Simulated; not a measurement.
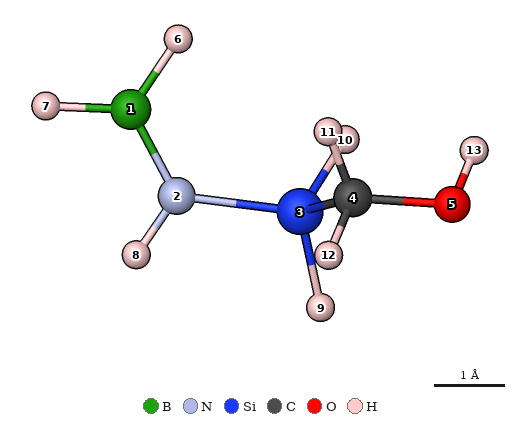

This is the input geometry for a relaxation of CH8BNOSi. A ball-and-stick model, seen from a free direction.

The start comes from PBE-D4/def2-SVP.

Method: RKS PBE0-D4/def2-TZVP.

Input
```yaml
crystal:
  periodic: [false, false, false]
  atoms:
    - {symbol: B, position_ang: [-1.249404, 1.401337, 1.380731]}
    - {symbol: N, position_ang: [-1.182509, 1.021746, 0.026226]}
    - {symbol: Si, position_ang: [0.252971, 0.327535, -0.769326]}
    - {symbol: C, position_ang: [0.586070, -1.478368, -0.256748]}
    - {symbol: O, position_ang: [1.800452, -1.934915, -0.854607]}
    - {symbol: H, position_ang: [-0.242166, 1.295746, 2.063127]}
    - {symbol: H, position_ang: [-2.291691, 1.822463, 1.849545]}
    - {symbol: H, position_ang: [-2.034366, 1.109455, -0.537406]}
    - {symbol: H, position_ang: [0.037519, 0.407935, -2.254532]}
    - {symbol: H, position_ang: [1.469626, 1.130121, -0.394714]}
    - {symbol: H, position_ang: [0.573829, -1.585978, 0.856549]}
    - {symbol: H, position_ang: [-0.228184, -2.134029, -0.633129]}
    - {symbol: H, position_ang: [2.528154, -1.417948, -0.460816]}
basis:
  gaussian: {orbitals: def2-TZVP}
hamiltonian: {xc: pbe0, dispersion: d4}
relax: {f_tol: 0.005, max_steps: 150}
```

Command:
```bash
dft run in.yaml --threads 4 --pin off --events-out ev --progress --plain --max-ram 10444MiB
```

Question: Where does the relaxation end?

Answer: Over 13 accepted moves (14 points after the start) the energy falls by 1.41 kcal/mol. Largest force component: 0.6 eV/Å at the start, 0.0015 eV/Å at the end. The line search rejected the trial step at point 11 of the run, counted from 0. The largest move after the best rigid fit is that of H6, 0.093 Å. By element the largest moves are H 0.093 Å, O 0.080 Å, B 0.056 Å, C 0.038 Å, N 0.025 Å, Si 0.021 Å. Among the contacts that change: N2–Si3 1.782 → 1.749 Å, Si3–C4 1.907 → 1.886 Å, B1–H6 1.221 → 1.201 Å, C4–H11 1.119 → 1.099 Å.

The structure at the end:

```xyz
13

B    -1.2209    1.3551    1.3682
N    -1.1639    1.0094    0.0152
Si    0.2362    0.3297   -0.7823
C     0.5646   -1.4482   -0.2464
O     1.7987   -1.9196   -0.7757
H    -0.2352    1.2061    2.0377
H    -2.2315    1.7892    1.8413
H    -1.9971    1.1419   -0.5398
H     0.0007    0.3981   -2.2475
H     1.4477    1.1235   -0.4384
H     0.5263   -1.5388    0.8487
H    -0.2127   -2.1104   -0.6371
H     2.5073   -1.3710   -0.4291
```

After the run, drawn alike:

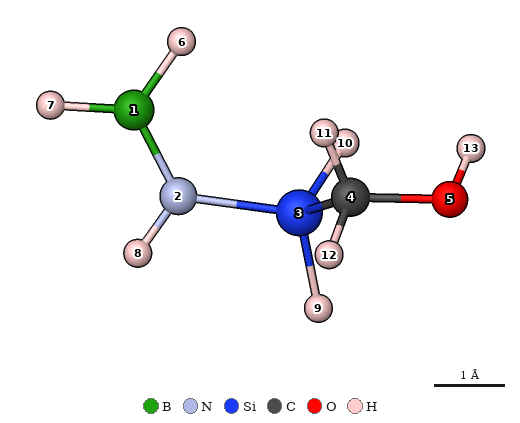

Timing: a run of the PBE0-D4/def2-TZVP relaxation behind this (13 atoms in its input) took 45 s of wall time on 4 threads of AMD EPYC 7B13. The host was shared with other jobs. The program was a development build.
